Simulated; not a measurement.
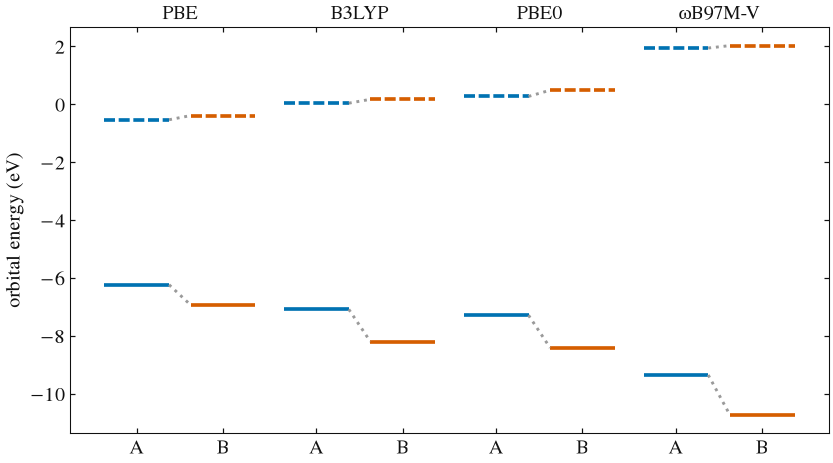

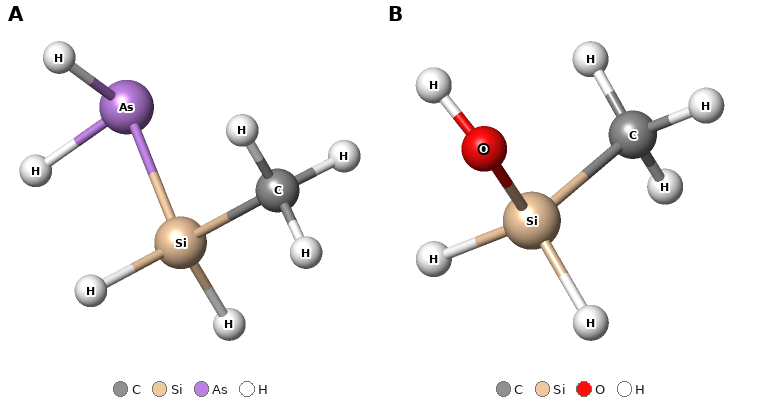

One change: A, CH₇AsSi (SMILES C[SiH2][AsH2]), becomes B, CH₆OSi (SMILES C[SiH2]O). AsH₂ on Si is replaced by OH. HOMO (solid) and LUMO (dashed) computed in def2-TZVPP at PBE0-D4/def2-TZVP geometries, both minima by their frequencies, gas phase. Empty levels above zero depend strongly on the basis.

What does the change do to HOMO and LUMO?

PBE: the HOMO falls by 0.70 eV, the LUMO rises by 0.14 eV, and the separation goes from 5.70 to 6.55 eV. B3LYP: the HOMO falls by 1.11 eV, the LUMO rises by 0.13 eV, and the separation goes from 7.12 to 8.37 eV. PBE0: the HOMO falls by 1.12 eV, the LUMO rises by 0.21 eV, and the separation goes from 7.56 to 8.90 eV. ωB97M-V: the HOMO falls by 1.37 eV, the LUMO rises by 0.08 eV, and the separation goes from 11.30 to 12.75 eV.

Do the functionals agree on the effect?

They agree on the direction for both levels; the HOMO shift lies between −1.37 and −0.70 eV and the LUMO shift between 0.08 and 0.21 eV, while the separations themselves differ by up to 6.2 eV between functionals.
